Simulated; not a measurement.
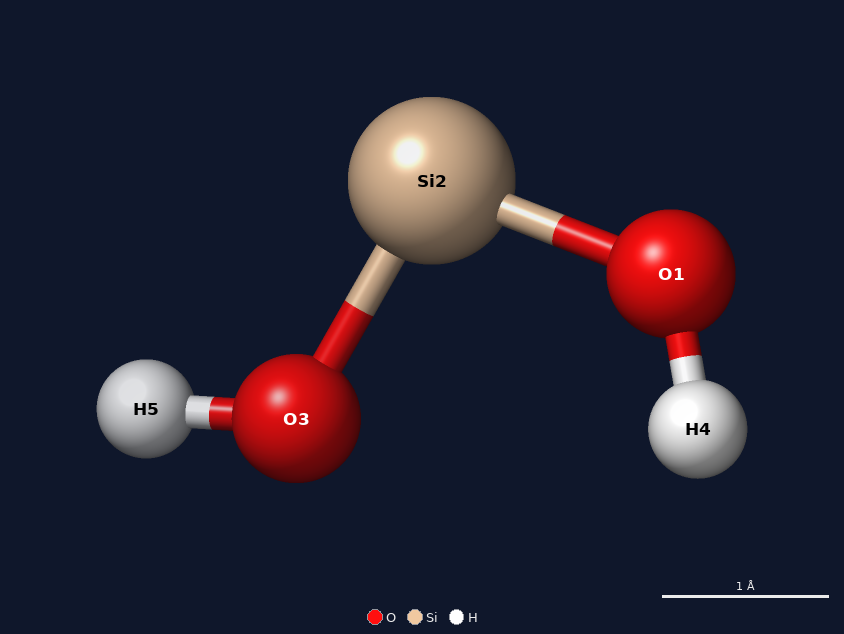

Source: calculation with the program.

The atoms are numbered. Geometry: moved along internal coordinates away from the minimum.

Which atoms are bonded, and how long are the bonds?

```
  bond  length (Å)   order
O1–Si2       1.642  single
 O1–H4       0.964  single
Si2–O3       1.663  single
 O3–H5       0.960  single
```

Cost: the run behind this (5 atoms in its input) needed 0.95 s of wall time on 2 threads (processor not recorded). The program was a development build.
